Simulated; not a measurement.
# Single-point calculation of In$_{4}$Sb$_{3}$As (part 1 of 2)

System: In$_{4}$Sb$_{3}$As (8 atoms in the cell).
Method: DFT, r2SCAN, plane waves, PAW, no spin polarisation.

The structure was built on a prototype by a generator; it need not be a known phase. The geometry comes from this level: r2SCAN. Figures and captions count atoms from 1; the log counts them from 0 in places.

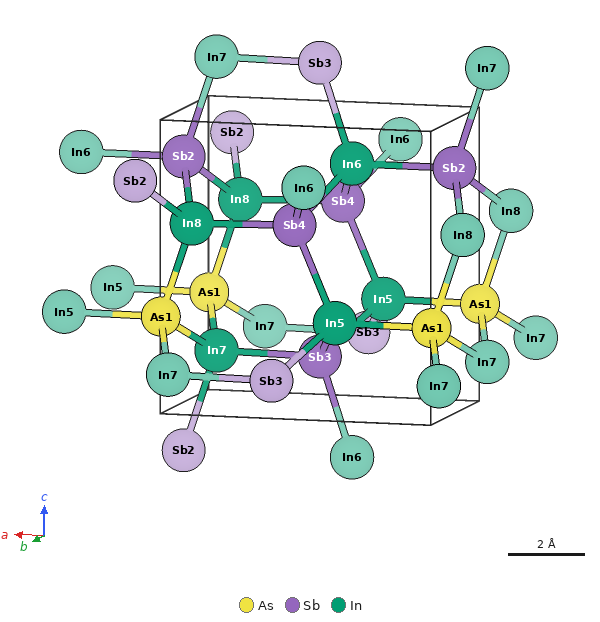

Figure 1. The structure as given in the input (ball-and-stick view of the cell of the calculation, seen at an oblique angle; neighbours outside the cell are drawn fainter; atoms are numbered from 1 in the order of the input). An atom can appear more than once, as a periodic image. Near neighbours in the periodic cell (some may lie outside the picture): As has 4 In at 2.67 to 2.71 Å; Sb has 4 In at 2.81 to 2.86 Å; In has 1 As at 2.67 Å and 3 Sb at 2.81 to 2.84 Å; In has 4 Sb at 2.81 to 2.83 Å; In has 2 As at 2.71 Å and 2 Sb at 2.86 Å.

## Input
```yaml
crystal:
  lattice:
    - [7.4808511532, 0.0, -0.0021923393]
    - [0.0, 4.548897928, 0.0]
    - [-0.0023326428, 0.0, 7.8728205011]
  atoms:
    - { symbol: As, position: [-0.0027149209, 0.0, 0.3309913516] }
    - { symbol: Sb, position: [0.0023602366, 0.5, 0.8342644807] }
    - { symbol: Sb, position: [0.4991195289, 0.5, 0.1731459527] }
    - { symbol: Sb, position: [0.5033910787, 0.0, 0.6617947607] }
    - { symbol: In, position: [0.354046725, 0.0, 0.3336014282] }
    - { symbol: In, position: [0.3804984799, 0.5, 0.8347995214] }
    - { symbol: In, position: [0.8808069958, 0.5, 0.1790711615] }
    - { symbol: In, position: [0.8824918761, 0.0, 0.6523313432] }
kpoints:
  mp_grid: { grid: [4, 6, 4] }
  band_path:
    path:
      - [0.0, 0.0, 0.0]
      - [0.0, 0.5, 0.0]
      - [0.0, 0.5, 0.5]
      - [0.0, 0.0, 0.5]
      - [-0.5, 0.0, 0.5]
      - [-0.5, 0.5, 0.5]
      - [-0.5, 0.5, 0.0]
      - [-0.5, 0.0, 0.0]
      - [-0.05, 0.0, 0.05]
      - [-0.05, 0.0, 0.0]
    npoints: 1
hamiltonian:
  xc: r2scan
scf:
  occupations: { method: fermi_dirac, width: 0.02 }
  n_extra_bands: 6
output:
  forces: true
  stress: true
  eigenvalues: true
  write_density: true
  write_potential: true
  elf: true
  volumetric_format: npy
```

Launched with:
```bash
dft run input.yaml --threads 4 --pin off --max-ram 6451MiB --backend cpu --events-out ev --progress --plain --runs-dir out
```

## Output
```
scf.n_extra_bands = 6 over 56 filled bands (N_el = 112.0): the run solves 62 bands
Engine: dft, x86_64-unknown-linux-gnu
Pseudopotentials: kind: paw
Pseudopotential: As, paw, valence charge 15, recommended cutoff 500 eV (meta_gga), As.paw
Pseudopotential: Sb, paw, valence charge 15, recommended cutoff 500 eV (meta_gga), Sb.paw
Pseudopotential: In, paw, valence charge 13, recommended cutoff 500 eV (meta_gga), In.paw
Functional definition: r2SCAN
  parameter k0 = 0.174
  parameter k1 = 0.065
  parameter a1 = 4.9479
  exchange = r2scan_x(k0 = k0, k1 = k1, a1 = a1)
  correlation = r2scan_c
Crystal: 8 atoms, lattice volume = 267.909 Å³
Basis set: ecut = 500 eV, 6807 PW (Γ), exchange–correlation on 240×144×240 points (64 copies of the dense FFT grid, shifted against one another)
Bands: 62, of which v1, the nominal top of the filled ones, is band 56 counted from 1 (55 counted from 0)
Symmetry: 2 space group operations
Space group: Pm (ITA 6), of the structure as read, at distance tolerance 6.4e-5 Å
k-points: 40 of 96 (time reversal used)
Non-local potential: As, projectors of the file, l = 0: 2, l = 1: 2, l = 2: 3, l = 3: 1
Non-local potential: Sb, projectors of the file, l = 0: 2, l = 1: 2, l = 2: 2, l = 3: 2
Non-local potential: In, projectors of the file, l = 0: 2, l = 1: 2, l = 2: 2, l = 3: 2
PAW form: soft (Blöchl's): semilocal exchange-correlation on the pseudo side does not see the compensation charge
PAW frozen core: As, regenerated for the run's functional (the file was generated under x = pbe(κ = 0.804, μ = 0.2195149727645171), c = pbe(β = 0.06672455060314922))
PAW frozen core: Sb, regenerated for the run's functional (the file was generated under x = pbe(κ = 0.804, μ = 0.2195149727645171), c = pbe(β = 0.06672455060314922))
PAW frozen core: In, regenerated for the run's functional (the file was generated under x = pbe(κ = 0.804, μ = 0.2195149727645171), c = pbe(β = 0.06672455060314922))
PAW one-centre angular grid: As, 590 points (default); XC on 160 Gauss nodes
PAW one-centre angular grid: Sb, 590 points (default); XC on 160 Gauss nodes
PAW one-centre angular grid: In, 590 points (default); XC on 289 of its mesh's 2783 points in the sphere
Initial density: superposition of atomic densities (neutral atoms: chi_scale 0, normalization atom), corrected by the library's trained network
Initial wavefunctions: pseudopotential atomic-orbital guess
Functional: x = r2scan, c = r2scan; τ floored in thin density (d = 2e-4 eV/Å³)
SCF iter   1: F=—  HF=-46811.266419 eV  |F-HF|=—  |Δ(HF+E_count)|=         —  Δρ=5.90e-3  dr2=5.46e-2  dr2_τ=2.60e-2  ethr=1.77e-3  ⟨swp⟩=7.1  Hψ=10701  notcnv=0
preconditioner: auto → Resta (q_TF=auto, 2.359 Å⁻¹)  ε∞=3.2  [insulator: Δε(μ)=0.063 eV  Ē_g=13.006 eV  σ=0.020 eV  W_gap=0.66  n_scr=66 (ndim 8)  ℏωp=19.2 eV  f_vac=0.109  D(μ)=0.30/eV (n_scr^D=0)  ε∞_Penn≈3.2]
SCF iter   2: F=—  HF=-46811.291019 eV  |F-HF|=—  |Δ(HF+E_count)|=   2.46e-2  Δρ=2.47e-3  dr2=9.83e-3  dr2_τ=2.78e-4  ethr=4.87e-5  ⟨swp⟩=3.0  Hψ=5565  notcnv=0  defer=75
SCF iter   3: F=—  HF=-46811.291862 eV  |F-HF|=—  |Δ(HF+E_count)|=   8.43e-4  Δρ=7.19e-4  dr2=1.19e-3  dr2_τ=2.03e-5  ethr=8.78e-6  ⟨swp⟩=3.0  Hψ=4811  notcnv=0  defer=75
SCF iter   4: F=—  HF=-46811.292109 eV  |F-HF|=—  |Δ(HF+E_count)|=   2.47e-4  Δρ=1.66e-4  dr2=1.26e-4  dr2_τ=2.94e-6  ethr=1.07e-6  ⟨swp⟩=2.0  Hψ=4631  notcnv=0  defer=75
SCF iter   5: F=—  HF=-46811.292085 eV  |F-HF|=—  |Δ(HF+E_count)|=   2.42e-5  Δρ=6.60e-5  dr2=1.38e-5  dr2_τ=2.74e-7  ethr=1.12e-7  ⟨swp⟩=2.0  Hψ=4641  notcnv=0  defer=75
SCF iter   6: F=—  HF=-46811.292083 eV  |F-HF|=—  |Δ(HF+E_count)|=   2.34e-6  Δρ=1.76e-5  dr2=1.54e-6  dr2_τ=1.75e-8  ethr=1.24e-8  ⟨swp⟩=2.0  Hψ=4446  notcnv=0  defer=75
SCF iter   7: F=—  HF=-46811.292083 eV  |F-HF|=—  |Δ(HF+E_count)|=   1.84e-7  Δρ=5.58e-6  dr2=1.01e-7  dr2_τ=2.10e-9  ethr=1.38e-9  ⟨swp⟩=2.0  Hψ=4446  notcnv=0  defer=75
SCF iter   8: F=-46811.292083 eV  HF=-46811.292083 eV  |F-HF|=4.35e-9  |Δ(HF+E_count)|=   9.55e-8  Δρ=1.62e-6  dr2=1.26e-8  dr2_τ=4.60e-10  ethr=8.93e-11  ⟨swp⟩=15.0  Hψ=18387  notcnv=0
SCF 1 converged in 8 iterations: F = -46811.292083 eV  dr2 = 1.26e-8
  greatest PAW one-centre occupation: 0.999 electrons in one spin orbital (limit 2), on the As atom at site 0 (counted from 0), in its partial waves of l = 2
```

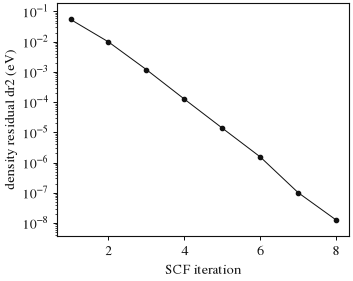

Figure 2. Convergence of the self-consistent field: density residual dr2 against the SCF iteration. The residual falls at every step.

```
NSCF: frozen V_eff on 10 k-points
SCF converged after 8 iterations
Free energy (F): -46811.292083 eV
Harris-Foulkes:  -46811.292083 eV  (|F-HF|=4.35e-9)
Internal energy: -46811.291677 eV  (E = F + TS)
E sigma→0 (E₀):  -46811.291880 eV
Entropy (-TS):   -0.000406 eV (-0.051 meV/atom)
Fermi energy:    6.984770 eV
--- Per-component energies (eV) ---
  E_band       = -1210.026092
  E_kinetic    = 1692.621345
  E_local      = -13134.608309  (includes V_loc(G=0)·N_el)
  E_nonlocal   = 1892.394186
  E_hartree    = 5830.940840
  E_xc         = -1257.320859
  E_vxc        = -815.954505  (∫ρ·V_xc dr)
  E_paw        = -32396.479760  (= ΣΔE_a)
  E_vpaw       = -2561.167498  (= ΣTr[D̂ρ^β])
  E_aug_tail   = 0.000023  (compensation charges beyond the density's cutoff)
  E_vtau       = 54.803171  (kinetic-family band-sum trace: ∫τ·v_τ [+ j·A + Jᵃ·Aᵃ] dr)
  E_ewald      = -9442.762030
  E_core_change = 3.922887  (= ΣΔE_core)
  E_smearing   = -0.000406  (= −TS)
  E_closure    = 0.000000  (closes the sum)
  Σ components = -46811.292083   (vs F -46811.292083, Δ=0.00e0)
--- Forces (eV/Å), atoms counted from 1 ---
  atom   1  As    -0.00012611    -0.00000000    -0.00008250
  atom   2  Sb    -0.00051332    -0.00000000     0.00004120
  atom   3  Sb     0.00050344    -0.00000000     0.00010387
  atom   4  Sb     0.00007076    -0.00000000    -0.00016728
  atom   5  In     0.00015254     0.00000000     0.00003654
  atom   6  In    -0.00056915     0.00000000     0.00011535
  atom   7  In     0.00073062     0.00000000    -0.00023036
  atom   8  In    -0.00022360     0.00000000     0.00018722
  max |Σ_I F_I| component: 2.52e-5 eV/Å
--- Stress (GPa, compression-positive) ---
       -0.001889       0.000000      -0.000249
        0.000000      -0.005780       0.000000
       -0.000249       0.000000      -0.003600
  P = ⅓ Tr σ = -0.0038 GPa (-0.038 kbar)
--- Band table (eV; the first three rows and the last of 40) ---
  k-point 0: bands = ["-29.0541", "-29.0503", "-29.0467", "-29.0447", "-29.0388", "-22.2709", "-22.2680", "-22.2646", "-22.2535", "-22.2509", "-22.2475", "-22.2472", "-22.2446", "-22.2279", "-22.2249", "-22.2119", "-22.2085", "-22.2074", "-22.1881", "-22.1875", "-8.3329", "-8.2831", "-8.2514", "-8.2026", "-8.1906", "-8.1822", "-8.1811", "-8.1492", "-8.1266", "-8.1171", "-8.1089", "-8.0808", "-8.0699", "-8.0693", "-8.0588", "-8.0494", "-8.0424", "-8.0315", "-7.9882", "-7.9796", "-4.5847", "-3.3075", "-2.6382", "-2.1159", "1.0000", "1.2216", "1.8651", "3.5683", "4.5574", "4.9935", "5.6801", "5.8185", "6.0822", "6.7192", "6.7646", "6.9549", "7.0144", "7.7488", "8.4044", "8.9916", "10.2055", "10.2355"]
  k-point 1: bands = ["-29.0541", "-29.0503", "-29.0467", "-29.0447", "-29.0388", "-22.2709", "-22.2680", "-22.2646", "-22.2535", "-22.2509", "-22.2475", "-22.2472", "-22.2446", "-22.2279", "-22.2249", "-22.2119", "-22.2085", "-22.2075", "-22.1881", "-22.1875", "-8.3313", "-8.2824", "-8.2506", "-8.2022", "-8.1910", "-8.1823", "-8.1812", "-8.1484", "-8.1281", "-8.1158", "-8.1074", "-8.0823", "-8.0700", "-8.0693", "-8.0609", "-8.0489", "-8.0421", "-8.0334", "-7.9885", "-7.9799", "-4.5105", "-3.3886", "-2.7345", "-2.1314", "1.0593", "1.2751", "2.4682", "3.4799", "4.6724", "4.7945", "5.3657", "5.4233", "5.5685", "6.0852", "6.5945", "6.8388", "7.8393", "8.5054", "8.6200", "9.0573", "10.0828", "10.4907"]
  k-point 2: bands = ["-29.0541", "-29.0503", "-29.0467", "-29.0447", "-29.0388", "-22.2709", "-22.2680", "-22.2646", "-22.2535", "-22.2509", "-22.2475", "-22.2472", "-22.2446", "-22.2279", "-22.2249", "-22.2119", "-22.2085", "-22.2075", "-22.1881", "-22.1875", "-8.3297", "-8.2817", "-8.2499", "-8.2022", "-8.1927", "-8.1811", "-8.1801", "-8.1485", "-8.1297", "-8.1143", "-8.1059", "-8.0838", "-8.0700", "-8.0689", "-8.0633", "-8.0483", "-8.0418", "-8.0356", "-7.9889", "-7.9802", "-4.4158", "-3.5266", "-2.7319", "-2.2132", "1.1911", "1.3495", "3.5626", "3.6419", "3.9471", "3.9735", "4.8604", "5.3275", "5.9282", "6.1934", "6.2431", "6.5750", "8.2037", "8.6546", "8.8616", "9.1510", "10.5378", "10.7394"]
```

Time and hardware: the r2SCAN single point behind this (8 atoms in its input) needed 36 s (wall time) on 4 threads of Intel Xeon Platinum 8488C (Sapphire Rapids), with a peak memory of 1.6 GiB. The host was shared, and the program was a development build.
